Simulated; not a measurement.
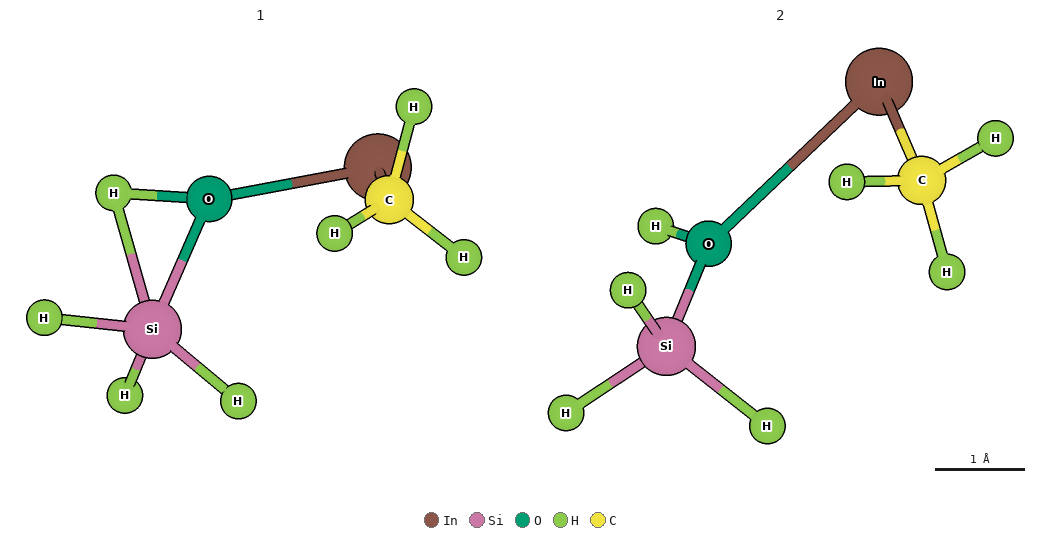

Two geometries of CH7InOSi (started from a transition state, displaced along its imaginary mode), drawn at one scale. One is the start of a relaxation, the other its converged end. Style: ball-and-stick. Shown from a free direction.

Computed with RKS PBE0-D4/def2-TZVP. (force threshold 0.005 eV/Å; at most 200 steps)

Which geometry has the lower energy?

Structure 2 is the relaxed one. The largest move after the best rigid fit is that of the In atom, 1.22 Å. Largest moves by element: In 1.22 Å, H 1.11 Å, O 0.97 Å, C 0.28 Å, Si 0.21 Å. Among the contacts that change: H–Si 1.807 → 2.274 Å, In–O 2.328 → 2.674 Å, C–In 2.515 → 2.251 Å, H–O 1.193 → 0.959 Å. Among the angles between lasting bonds that change: Si–O–H 77.2° → 117.3°, In–C–H 139.5° → 112.1°, In–C–H 88.1° → 111.8°. Among other motions, groups turn about C–In by about 75°. The energy falls by 246.6 kJ/mol in 38 accepted moves (44 points after the start). Largest force component: 5 eV/Å at the start, 0.0029 eV/Å at the end. The line search rejected the trial steps at points 2, 14, 17, 32, 33, 36 of the run, counted from 0. The forces were under the threshold at step 41 (counted from 0), but the run went on from there. The run took 88 s on 8 threads of Arm Neoverse V1 (shared host).
